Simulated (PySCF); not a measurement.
## Atomic calculation for P⁺

System: P⁺, configuration 1s2 2s2 2p6 3s2 3p1 3d1, multiplicity 3.
Method: unrestricted wB97X-V, aug-cc-pCVTZ-DK, spin-free X2C-1e, Gaussian nucleus (PySCF).

### Input file
```python
from pyscf import gto, scf, dft, mp, cc
import basis_set_exchange as bse
mol = gto.M(atom="P 0 0 0", charge=1, spin=2, symmetry="D2h",
            basis=gto.basis.parse(bse.get_basis("aug-cc-pCVTZ-DK", elements=["P"], fmt="nwchem")),
            nucmod="G")
mf = dft.UKS(mol, xc="WB97X_V").sfx2c1e()
mf.irrep_nelec = {'Ag': (3, 3), 'B2g': (1, 0), 'B1u': (1, 1), 'B2u': (2, 1), 'B3u': (1, 1)}
mf.kernel()
```

The script is an equivalent of what the driver set up; the driver started from orbitals of its own, so the log can be shorter than this script's would be, and it computed the properties (radii, ⟨L²⟩, response) afterwards. It held the occupations shell by shell, which the script's counts by irreducible representation don't always enforce.

### Output (extracts)
```
damping factor = 0
level_shift factor = 0
DIIS = <class 'pyscf.scf.diis.CDIIS'>
diis_start_cycle = 1
diis_space = 10
diis_damp = 0
SCF conv_tol = 1e-09
SCF conv_tol_grad = None
number electrons alpha = 8  beta = 6
XC functionals = WB97X_V
    N. Mardirossian and M. Head-Gordon.,  Phys. Chem. Chem. Phys. 16, 9904-9924 (2014)
NLC functional = WB97X_V
cycle= 1 E= -341.237629974119  delta_E= -0.00727  |g|= 0.0174  |ddm|= 0.19
cycle= 2 E= -341.238038985493  delta_E= -0.000409  |g|= 0.00559  |ddm|= 0.0392
cycle= 3 E= -341.238113855379  delta_E= -7.49e-05  |g|= 0.00198  |ddm|= 0.0246
cycle= 4 E= -341.238121645952  delta_E= -7.79e-06  |g|= 0.000525  |ddm|= 0.00977
cycle= 5 E= -341.238122204502  delta_E= -5.59e-07  |g|= 0.00011  |ddm|= 0.00295
cycle= 6 E= -341.238122227947  delta_E= -2.34e-08  |g|= 8.37e-06  |ddm|= 0.000559
cycle= 7 E= -341.238122228024  delta_E= -7.69e-11  |g|= 8.07e-07  |ddm|= 2.8e-05
converged SCF energy = -341.238122228024  <S^2> = 2.0021761  2S+1 = 3.0014504
```

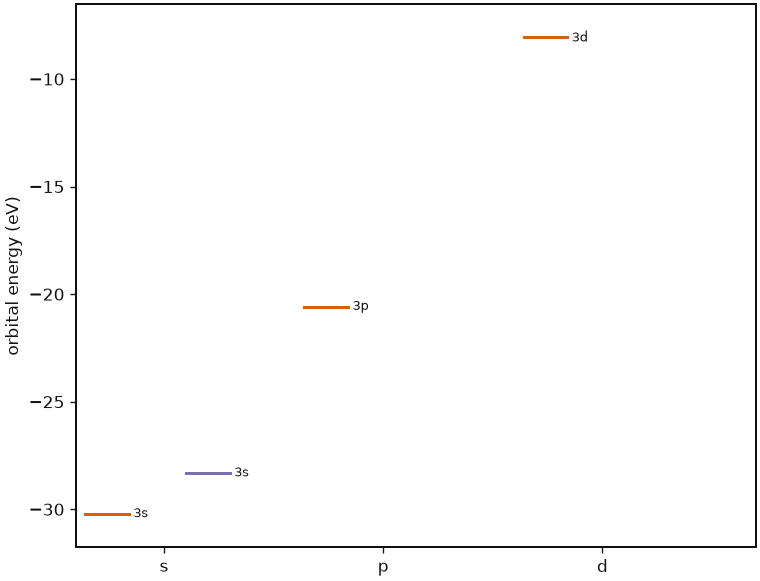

**Figure 1.** Orbital energies of the mean field, from the top down to −30.2 eV, by angular momentum, α spin at the left of each column and β at the right; ×n counts the orbitals under one label. Empty levels that the record names by l alone aren't drawn. The highest filled orbital is 3d α at −8.07 eV, the lowest empty one p α at −12.9 eV.

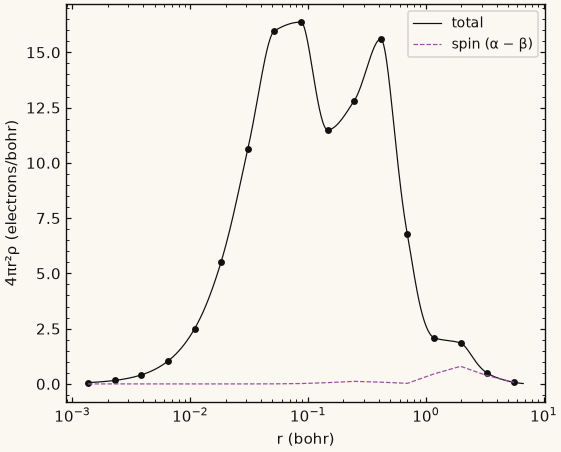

**Figure 2.** Spherically averaged radial density 4πr²ρ of the mean field and its spin part; markers are the stored points, which are sparse, and the line is a monotone interpolation between them. The largest stored value is 16.4 electrons/bohr at r = 0.087 bohr. Root-mean-square radii of the shells: 1s 0.120, 2p 0.541, 2s 0.565, 3s 1.92, 3p 2.20, 3d 3.54 bohr.

### Results in brief

| quantity | value |
| --- | --- |
| outcome | converged |
| total energy | −341.238122 hartree |
| ⟨S²⟩ | 2.002 |
| ⟨L²⟩ | 8.01 |
| SCF iterations | 7 |
| hardware | 1 CPU thread, shared host |
| CPU time | 39 s (integrals apart) |

### Notes

The driver held the occupations shell by shell, and empty p levels lie below the filled 3d. This is not the ground configuration of the species. ⟨L²⟩ departs from that of the intended term, so the determinant mixes terms. Caveats: unstable response matrix: no polarizability.
